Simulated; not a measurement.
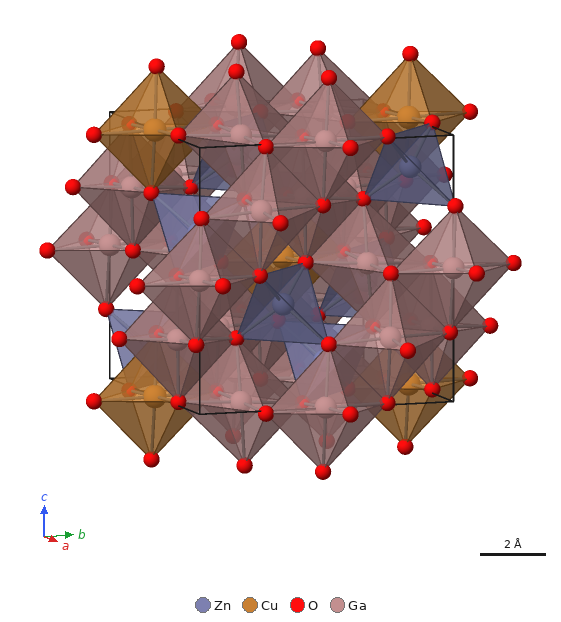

Figure 1. The structure as given in the input (polyhedral view of the cell of the calculation, seen slightly off an axis; polyhedra are completed across the faces of the cell).

**Geometry relaxation of Zn$_{8}$Cu$_{2}$Ga$_{14}$O$_{32}$ (part 1 of 2)**

The run: geometry relaxation of Zn$_{8}$Cu$_{2}$Ga$_{14}$O$_{32}$ (defect cell, 56 atoms in the cell). Method and program: DFT, PBEsol, PAW, plane waves.

Input
```yaml
crystal:
  lattice:
    - [8.340016, 0.000000, 0.000000]
    - [0.000000, 8.340016, 0.000000]
    - [0.000000, 0.000000, 8.340016]
  atoms:
    - { symbol: Zn, position: [0.875086, 0.373635, 0.378211] }
    - { symbol: Zn, position: [0.373811, 0.878723, 0.375447] }
    - { symbol: Zn, position: [0.369469, 0.373883, 0.872722] }
    - { symbol: Zn, position: [0.126451, 0.124270, 0.126053] }
    - { symbol: Zn, position: [0.878699, 0.872916, 0.870602] }
    - { symbol: Zn, position: [0.626152, 0.624353, 0.121045] }
    - { symbol: Zn, position: [0.625671, 0.127770, 0.622238] }
    - { symbol: Zn, position: [0.124097, 0.619435, 0.622172] }
    - { symbol: Cu, position: [0.500735, 0.000336, 0.999501] }
    - { symbol: Cu, position: [0.496587, 0.503729, 0.500006] }
    - { symbol: O, position: [0.506761, 0.005017, 0.238046] }
    - { symbol: O, position: [0.736113, 0.238015, 0.238103] }
    - { symbol: O, position: [0.513327, 0.237440, 0.010840] }
    - { symbol: O, position: [0.741486, 0.008244, 0.010972] }
    - { symbol: O, position: [0.014314, 0.504371, 0.239685] }
    - { symbol: O, position: [0.239240, 0.735573, 0.235654] }
    - { symbol: O, position: [0.008357, 0.736522, 0.008522] }
    - { symbol: O, position: [0.240223, 0.509164, 0.007269] }
    - { symbol: O, position: [0.009398, 0.004186, 0.734223] }
    - { symbol: O, position: [0.235056, 0.235428, 0.737371] }
    - { symbol: O, position: [0.013300, 0.232209, 0.510680] }
    - { symbol: O, position: [0.238542, 0.007296, 0.512195] }
    - { symbol: O, position: [0.259241, 0.262825, 0.265846] }
    - { symbol: O, position: [0.488598, 0.490277, 0.258591] }
    - { symbol: O, position: [0.491549, 0.263662, 0.490384] }
    - { symbol: O, position: [0.258332, 0.487979, 0.486476] }
    - { symbol: O, position: [0.514420, 0.512235, 0.735135] }
    - { symbol: O, position: [0.739401, 0.737671, 0.737709] }
    - { symbol: O, position: [0.512386, 0.737615, 0.512369] }
    - { symbol: O, position: [0.735569, 0.511954, 0.509689] }
    - { symbol: O, position: [0.759407, 0.768910, 0.260915] }
    - { symbol: O, position: [0.989258, 0.989870, 0.259315] }
    - { symbol: O, position: [0.990607, 0.757536, 0.490339] }
    - { symbol: O, position: [0.761618, 0.993483, 0.488623] }
    - { symbol: O, position: [0.762209, 0.261267, 0.763293] }
    - { symbol: O, position: [0.988727, 0.490293, 0.759708] }
    - { symbol: O, position: [0.988771, 0.265361, 0.988365] }
    - { symbol: O, position: [0.760503, 0.489214, 0.985690] }
    - { symbol: O, position: [0.260984, 0.762526, 0.764407] }
    - { symbol: O, position: [0.492179, 0.990060, 0.763085] }
    - { symbol: O, position: [0.490099, 0.764166, 0.991352] }
    - { symbol: O, position: [0.258268, 0.985683, 0.990095] }
    - { symbol: Ga, position: [0.746036, 0.252631, 0.000668] }
    - { symbol: Ga, position: [0.753362, 0.000152, 0.246205] }
    - { symbol: Ga, position: [0.996365, 0.498239, 0.001459] }
    - { symbol: Ga, position: [0.247914, 0.750977, 0.001130] }
    - { symbol: Ga, position: [0.999783, 0.000305, 0.501171] }
    - { symbol: Ga, position: [0.250300, 0.249425, 0.497258] }
    - { symbol: Ga, position: [0.244717, 0.500028, 0.246593] }
    - { symbol: Ga, position: [0.505207, 0.249673, 0.248594] }
    - { symbol: Ga, position: [0.748509, 0.750330, 0.497721] }
    - { symbol: Ga, position: [0.248147, 0.998480, 0.751390] }
    - { symbol: Ga, position: [0.751495, 0.501477, 0.755994] }
    - { symbol: Ga, position: [0.999117, 0.751623, 0.251800] }
    - { symbol: Ga, position: [0.996713, 0.243560, 0.750643] }
    - { symbol: Ga, position: [0.502437, 0.750946, 0.747693] }
  symmetry: { detect: false }
kpoints:
  mp_grid: { grid: [1, 1, 1], shift: [0.25, 0.25, 0.25] }
hamiltonian:
  xc: pbesol
scf:
  occupations: { method: fermi_dirac, width: 0.01 }
relax:
  f_tol: 0.03
  max_steps: 80
  escape_saddle: false
  adjacent_minimum: "off"
output:
  forces: true
  eigenvalues: true
  populations: true
```

Run on 8 threads of Arm Neoverse-V2, 14 GiB of memory available, shared host.

Run as:
```bash
dft run in.yaml --threads 8 --pin off --max-ram 13300MiB --runs-dir r --events-out ev --progress --plain
```

Log
```
Pseudopotentials: kind: paw
Functional definition: PBEsol
  exchange = pbesol_x
  correlation = pbesol_c
Crystal: 56 atoms, lattice volume = 580.097 Å³
Basis set: ecut = 420 eV, 11363 PW (Γ), exchange–correlation on 120×120×120 points (8 copies of the dense FFT grid, shifted against one another)
Bands: 310, of which v1, the nominal top of the filled ones, is band 254 counted from 1 (253 counted from 0)
Symmetry: 1 space group operations
k-points: 1
Non-local potential: Zn, projectors of the file, l = 0: 2, l = 1: 2, l = 2: 3, l = 3: 1
Non-local potential: Cu, projectors of the file, l = 0: 3, l = 1: 2, l = 2: 3, l = 3: 1
Non-local potential: O, projectors of the file, l = 0: 2, l = 1: 2, l = 2: 1
Non-local potential: Ga, projectors of the file, l = 0: 2, l = 1: 2, l = 2: 3, l = 3: 1
PAW form: soft (Blöchl's): semilocal exchange-correlation on the pseudo side does not see the compensation charge
PAW frozen core: Zn, regenerated for the run's functional, and the local potential with it (the file was generated under x = pbe(κ = 0.804, μ = 0.2195149727645171), c = pbe(β = 0.06672455060314922))
PAW frozen core: Cu, regenerated for the run's functional, and the local potential with it (the file was generated under x = pbe(κ = 0.804, μ = 0.2195149727645171), c = pbe(β = 0.06672455060314922))
PAW frozen core: O, regenerated for the run's functional, and the local potential with it (the file was generated under x = pbe(κ = 0.804, μ = 0.2195149727645171), c = pbe(β = 0.06672455060314922))
PAW frozen core: Ga, regenerated for the run's functional, and the local potential with it (the file was generated under x = pbe(κ = 0.804, μ = 0.2195149727645171), c = pbe(β = 0.06672455060314922))
PAW one-centre angular grid: Zn, 590 points (default); XC on 64 Gauss nodes
PAW one-centre angular grid: Cu, 590 points (default); XC on 64 Gauss nodes
PAW one-centre angular grid: O, 110 points (default); XC on 64 Gauss nodes
PAW one-centre angular grid: Ga, 590 points (default); XC on 64 Gauss nodes
Initial density: superposition of atomic densities (neutral atoms: chi_scale 0, normalization atom), corrected by the library's trained network
Initial wavefunctions: pseudopotential atomic-orbital guess
Functional: x = pbesol(κ = 0.804, μ = 0.12345679012345678), c = pbesol(β = 0.046)
SCF iter   1: F=—  HF=-109790.257302 eV  |F-HF|=—  |Δ(HF+E_count)|=         —  Δρ=2.48e-2  dr2=3.06e0  ethr=1.77e-3  ⟨swp⟩=6.0  Hψ=1107  notcnv=0  defer=31
preconditioner: auto → Resta (q_TF=auto, 2.669 Å⁻¹)  ε∞=5.6  [insulator: Δε(μ)=0.124 eV  Ē_g=15.884 eV  σ=0.010 eV  W_gap=1.00  n_scr=178 (ndim 8)  ℏωp=34.2 eV  f_vac=0.028  D(μ)=0.82/eV (n_scr^D=0)  ε∞_Penn≈5.6]
SCF iter   2: F=—  HF=-109790.225966 eV  |F-HF|=—  |Δ(HF+E_count)|=   3.13e-2  Δρ=5.02e-2  dr2=1.75e1  ethr=6.03e-4  ⟨swp⟩=3.0  Hψ=618  notcnv=0  defer=50  recentre
SCF iter   3: F=—  HF=-109791.165577 eV  |F-HF|=—  |Δ(HF+E_count)|=   9.40e-1  Δρ=7.93e-2  dr2=4.16e1  ethr=6.03e-4  ⟨swp⟩=3.0  Hψ=618  notcnv=0  defer=50
SCF iter   4: F=—  HF=-109789.659515 eV  |F-HF|=—  |Δ(HF+E_count)|=    1.51e0  Δρ=1.94e-2  dr2=2.88e0  ethr=6.03e-4  ⟨swp⟩=3.0  Hψ=522  notcnv=0  defer=50
SCF iter   5: F=—  HF=-109789.821646 eV  |F-HF|=—  |Δ(HF+E_count)|=   1.62e-1  Δρ=4.20e-2  dr2=1.24e1  ethr=5.68e-4  ⟨swp⟩=2.0  Hψ=362  notcnv=0  defer=50  recentre
SCF iter   6: F=—  HF=-109789.597922 eV  |F-HF|=—  |Δ(HF+E_count)|=   2.24e-1  Δρ=3.75e-3  dr2=8.42e-2  ethr=5.68e-4  ⟨swp⟩=2.0  Hψ=262  notcnv=0  defer=50
SCF iter   7: F=—  HF=-109789.609766 eV  |F-HF|=—  |Δ(HF+E_count)|=   1.18e-2  Δρ=1.90e-2  dr2=2.69e0  ethr=1.66e-5  ⟨swp⟩=3.0  Hψ=315  notcnv=0  defer=50
SCF iter   8: F=—  HF=-109789.680134 eV  |F-HF|=—  |Δ(HF+E_count)|=   7.04e-2  Δρ=3.32e-2  dr2=8.18e0  ethr=1.66e-5  ⟨swp⟩=2.0  Hψ=516  notcnv=0  defer=50  recentre
SCF iter   9: F=—  HF=-109789.593238 eV  |F-HF|=—  |Δ(HF+E_count)|=   8.69e-2  Δρ=2.16e-3  dr2=3.03e-2  ethr=1.66e-5  ⟨swp⟩=2.0  Hψ=364  notcnv=0  defer=50
SCF iter  10: F=—  HF=-109789.595403 eV  |F-HF|=—  |Δ(HF+E_count)|=   2.16e-3  Δρ=7.88e-3  dr2=4.57e-1  ethr=5.96e-6  ⟨swp⟩=2.0  Hψ=261  notcnv=0  defer=50  recentre
SCF iter  11: F=—  HF=-109789.600460 eV  |F-HF|=—  |Δ(HF+E_count)|=   5.06e-3  Δρ=1.18e-2  dr2=1.03e0  ethr=5.96e-6  ⟨swp⟩=2.0  Hψ=267  notcnv=0  defer=50
SCF iter  12: F=—  HF=-109789.592466 eV  |F-HF|=—  |Δ(HF+E_count)|=   7.99e-3  Δρ=9.74e-4  dr2=6.72e-3  ethr=5.96e-6  ⟨swp⟩=2.0  Hψ=261  notcnv=0  defer=50
SCF iter  13: F=—  HF=-109789.592698 eV  |F-HF|=—  |Δ(HF+E_count)|=   2.32e-4  Δρ=1.80e-3  dr2=2.33e-2  ethr=1.32e-6  ⟨swp⟩=1.0  Hψ=260  notcnv=0  defer=50
SCF iter  14: F=—  HF=-109789.592575 eV  |F-HF|=—  |Δ(HF+E_count)|=   1.23e-4  Δρ=9.96e-4  dr2=7.21e-3  ethr=1.32e-6  ⟨swp⟩=1.0  Hψ=260  notcnv=0  defer=50
SCF iter  15: F=—  HF=-109789.592552 eV  |F-HF|=—  |Δ(HF+E_count)|=   2.31e-5  Δρ=7.22e-4  dr2=3.79e-3  ethr=1.32e-6  ⟨swp⟩=1.0  Hψ=260  notcnv=0  defer=50
SCF iter  16: F=—  HF=-109789.592528 eV  |F-HF|=—  |Δ(HF+E_count)|=   2.43e-5  Δρ=9.13e-5  dr2=5.83e-5  ethr=7.46e-7  ⟨swp⟩=1.0  Hψ=260  notcnv=0  defer=50
SCF iter  17: F=-109789.592527 eV  HF=-109789.592528 eV  |F-HF|=7.47e-7  |Δ(HF+E_count)|=   2.11e-7  Δρ=1.09e-5  dr2=9.05e-7  ethr=4.43e-9  ⟨swp⟩=10.0  Hψ=1298  notcnv=0
SCF 1 converged in 17 iterations: F = -109789.592527 eV  dr2 = 9.05e-7
  greatest PAW one-centre occupation: 1.000 electrons in one spin orbital (limit 2), on the Cu atom at site 8 (counted from 0), in its partial waves of l = 0
relax step   1: F+E_penalty+E_count = -109789.59252682 eV  Δ(F+E_penalty+E_count) = +0.000e0 eV  max|allowed force component| = 1.331e0 eV/Å  Δτ_max = 0.0000 Å  (17 SCF iters, dr2 threshold 2.25e-5 eV, accepted)
Initial density: handed on by an earlier stage of this run
Initial wavefunctions: those handed on with the density
iter 1 solved again at ethr=1.19e-4 eV; its pass at ethr=3.10e-3 eV (dr2=6.03e-1 eV) is discarded
preconditioner: auto → Resta (q_TF=auto, 2.669 Å⁻¹)  ε∞=5.6  [insulator: Δε(μ)=0.116 eV  Ē_g=15.940 eV  σ=0.010 eV  W_gap=0.99  n_scr=178 (ndim 8)  ℏωp=34.2 eV  f_vac=0.024  D(μ)=1.18/eV (n_scr^D=0)  ε∞_Penn≈5.6]
relax step   2: F+E_penalty+E_count = -109789.94641629 eV  Δ(F+E_penalty+E_count) = -3.539e-1 eV  max|allowed force component| = 7.559e-1 eV/Å  Δτ_max = 0.0455 Å  (12 SCF iters, dr2 threshold 1.00e-4 eV, accepted)
preconditioner: auto → Resta (q_TF=auto, 2.669 Å⁻¹)  ε∞=5.6  [insulator: Δε(μ)=0.122 eV  Ē_g=15.941 eV  σ=0.010 eV  W_gap=1.00  n_scr=178 (ndim 8)  ℏωp=34.2 eV  f_vac=0.024  D(μ)=0.91/eV (n_scr^D=0)  ε∞_Penn≈5.6]
relax step   3: F+E_penalty+E_count = -109790.17703921 eV  Δ(F+E_penalty+E_count) = -2.306e-1 eV  max|allowed force component| = 4.201e-2 eV/Å  Δτ_max = 0.0403 Å  (12 SCF iters, dr2 threshold 3.57e-5 eV, accepted)
preconditioner: auto → Resta (q_TF=auto, 2.669 Å⁻¹)  ε∞=5.6  [insulator: Δε(μ)=0.121 eV  Ē_g=15.934 eV  σ=0.010 eV  W_gap=1.00  n_scr=178 (ndim 8)  ℏωp=34.2 eV  f_vac=0.024  D(μ)=0.96/eV (n_scr^D=0)  ε∞_Penn≈5.6]
relax step   4: F+E_penalty+E_count = -109790.17460495 eV  Δ(F+E_penalty+E_count) = +2.434e-3 eV  max|allowed force component| = 5.730e-2 eV/Å  Δτ_max = 0.0145 Å  (15 SCF iters, rejected (line search))
SCF iter   1: F=—  HF=-109790.182010 eV  |F-HF|=—  |Δ(HF+E_count)|=         —  Δρ=2.93e-3  dr2=3.78e-2  ethr=2.93e-4  ⟨swp⟩=2.0  Hψ=370  notcnv=0  defer=50
preconditioner: auto → Resta (q_TF=auto, 2.669 Å⁻¹)  ε∞=5.6  [insulator: Δε(μ)=0.118 eV  Ē_g=15.934 eV  σ=0.010 eV  W_gap=0.99  n_scr=178 (ndim 8)  ℏωp=34.2 eV  f_vac=0.024  D(μ)=1.09/eV (n_scr^D=0)  ε∞_Penn≈5.6]
SCF iter   2: F=—  HF=-109790.317724 eV  |F-HF|=—  |Δ(HF+E_count)|=   1.36e-1  Δρ=4.06e-2  dr2=1.19e1  ethr=7.45e-6  ⟨swp⟩=3.0  Hψ=618  notcnv=0  defer=50
SCF iter   3: F=—  HF=-109790.250747 eV  |F-HF|=—  |Δ(HF+E_count)|=   6.70e-2  Δρ=3.48e-2  dr2=8.69e0  ethr=7.45e-6  ⟨swp⟩=3.0  Hψ=522  notcnv=0  defer=50
SCF iter   4: F=—  HF=-109790.222686 eV  |F-HF|=—  |Δ(HF+E_count)|=   2.81e-2  Δρ=2.77e-2  dr2=5.52e0  ethr=7.45e-6  ⟨swp⟩=2.0  Hψ=261  notcnv=0  defer=50
SCF iter   5: F=—  HF=-109790.188761 eV  |F-HF|=—  |Δ(HF+E_count)|=   3.39e-2  Δρ=9.78e-3  dr2=6.33e-1  ethr=7.45e-6  ⟨swp⟩=2.0  Hψ=310  notcnv=0  defer=50
SCF iter   6: F=—  HF=-109790.180257 eV  |F-HF|=—  |Δ(HF+E_count)|=   8.50e-3  Δρ=1.98e-3  dr2=1.78e-2  ethr=7.45e-6  ⟨swp⟩=2.0  Hψ=300  notcnv=0  defer=50
SCF iter   7: F=—  HF=-109790.179296 eV  |F-HF|=—  |Δ(HF+E_count)|=   9.60e-4  Δρ=9.55e-4  dr2=5.19e-3  ethr=3.50e-6  ⟨swp⟩=2.0  Hψ=261  notcnv=0  defer=50
SCF iter   8: F=—  HF=-109790.179821 eV  |F-HF|=—  |Δ(HF+E_count)|=   5.24e-4  Δρ=3.53e-3  dr2=8.95e-2  ethr=1.02e-6  ⟨swp⟩=2.0  Hψ=263  notcnv=0  defer=50  recentre
SCF iter   9: F=—  HF=-109790.179113 eV  |F-HF|=—  |Δ(HF+E_count)|=   7.08e-4  Δρ=1.19e-3  dr2=1.03e-2  ethr=1.02e-6  ⟨swp⟩=2.0  Hψ=261  notcnv=0  defer=50
SCF iter  10: F=—  HF=-109790.179043 eV  |F-HF|=—  |Δ(HF+E_count)|=   7.02e-5  Δρ=3.96e-4  dr2=1.09e-3  ethr=1.02e-6  ⟨swp⟩=1.0  Hψ=260  notcnv=0  defer=50
SCF iter  11: F=—  HF=-109790.179092 eV  |F-HF|=—  |Δ(HF+E_count)|=   4.90e-5  Δρ=3.59e-5  dr2=7.47e-6  ethr=2.15e-7  ⟨swp⟩=1.0  Hψ=260  notcnv=0  defer=50
SCF iter  12: F=—  HF=-109790.179319 eV  |F-HF|=—  |Δ(HF+E_count)|=   2.27e-4  Δρ=1.10e-4  dr2=8.56e-5  ethr=1.47e-9  ⟨swp⟩=2.0  Hψ=513  notcnv=0  defer=50
SCF iter  13: F=—  HF=-109790.179324 eV  |F-HF|=—  |Δ(HF+E_count)|=   4.88e-6  Δρ=3.48e-4  dr2=8.76e-4  ethr=1.47e-9  ⟨swp⟩=2.0  Hψ=514  notcnv=0  defer=50  recentre
SCF iter  14: F=—  HF=-109790.179318 eV  |F-HF|=—  |Δ(HF+E_count)|=   5.50e-6  Δρ=2.35e-5  dr2=4.04e-6  ethr=1.47e-9  ⟨swp⟩=2.0  Hψ=514  notcnv=0  defer=50
SCF iter  15: F=—  HF=-109790.179318 eV  |F-HF|=—  |Δ(HF+E_count)|=   1.74e-8  Δρ=1.66e-5  dr2=2.04e-6  ethr=7.95e-10  ⟨swp⟩=1.0  Hψ=260  notcnv=0  defer=50
SCF iter  16: F=—  HF=-109790.179318 eV  |F-HF|=—  |Δ(HF+E_count)|=   2.67e-8  Δρ=1.84e-5  dr2=2.30e-6  ethr=4.01e-10  ⟨swp⟩=1.0  Hψ=260  notcnv=0  defer=50
SCF iter  17: F=—  HF=-109790.179318 eV  |F-HF|=—  |Δ(HF+E_count)|=   2.15e-8  Δρ=4.11e-6  dr2=1.02e-7  ethr=4.01e-10  ⟨swp⟩=1.0  Hψ=260  notcnv=0  defer=50
SCF iter  18: F=-109790.179318 eV  HF=-109790.179318 eV  |F-HF|=3.81e-8  |Δ(HF+E_count)|=   3.67e-9  Δρ=2.79e-6  dr2=3.95e-8  ethr=1.97e-11  ⟨swp⟩=9.0  Hψ=1176  notcnv=0
SCF 5 converged in 18 iterations: F = -109790.179318 eV  dr2 = 3.95e-8
  greatest PAW one-centre occupation: 1.000 electrons in one spin orbital (limit 2), on the Cu atom at site 9 (counted from 0), in its partial waves of l = 0
relax step   5: F+E_penalty+E_count = -109790.17931825 eV  Δ(F+E_penalty+E_count) = -2.279e-3 eV  max|allowed force component| = 9.175e-3 eV/Å  Δτ_max = 0.0071 Å  (18 SCF iters, accepted)
```

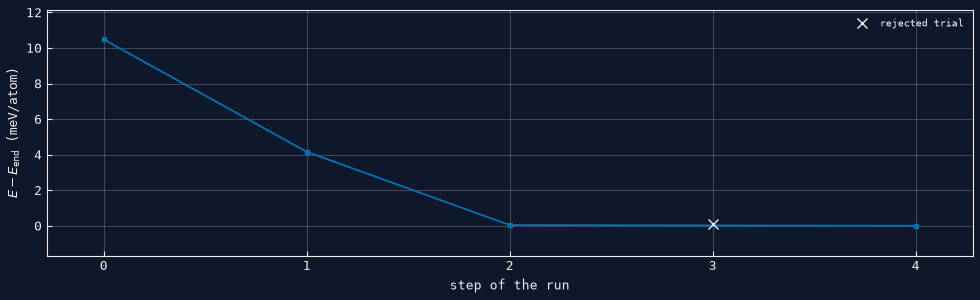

Figure 2. Progress of the relaxation, step by step (the first geometry is step 0 here and step 1 in the log).

Timing: the PBEsol relaxation behind this (56 atoms in its input) took 46 s (wall time) on 8 threads of Arm Neoverse V2. The machine was shared, so the time is rough. The program was a development build.
